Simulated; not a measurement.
# Atomic motion in the optical modes of Mo₂C

A single layer of Mo₂C with a hexagonal cell, 2.3 Å from its lowest to its highest nuclei, with a = 2.954 Å in the plane. The arrows show how the atoms move in three of the vibrations at the zone centre; half a period later all arrows turn round. Modes computed with PBEsol by density-functional perturbation theory on 6 × 6 × 1 wavevectors.

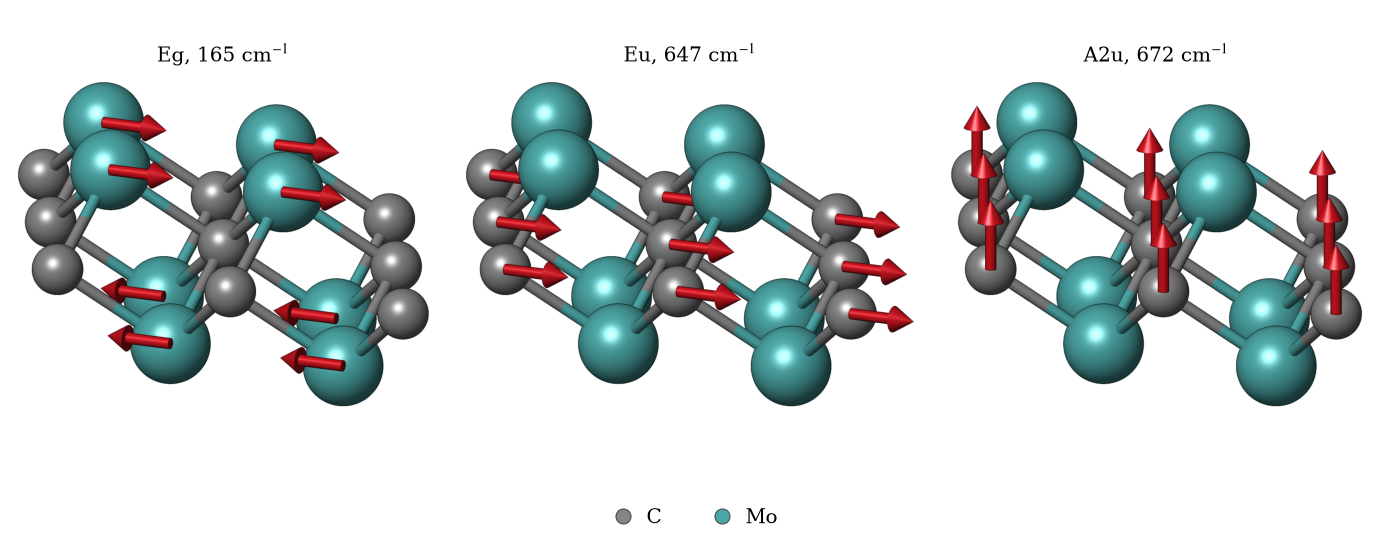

The Eg mode at 165 cm⁻¹ is twofold, so the motion can also point elsewhere; in it the C atom stays at rest and the Mo atoms move. The Eu mode at 647 cm⁻¹ is twofold, so the motion can also point elsewhere; in it C has 94 % of the kinetic energy. The A2u mode at 672 cm⁻¹: C has 94 % of the kinetic energy.

The run (DFPT phonons, PBEsol, Mo2C, 3 atoms, k-mesh 18×18×1, cutoff 420 eV, q-mesh 6×6×1) took 8.7 min on 8 threads of Arm Neoverse V2, shared host.
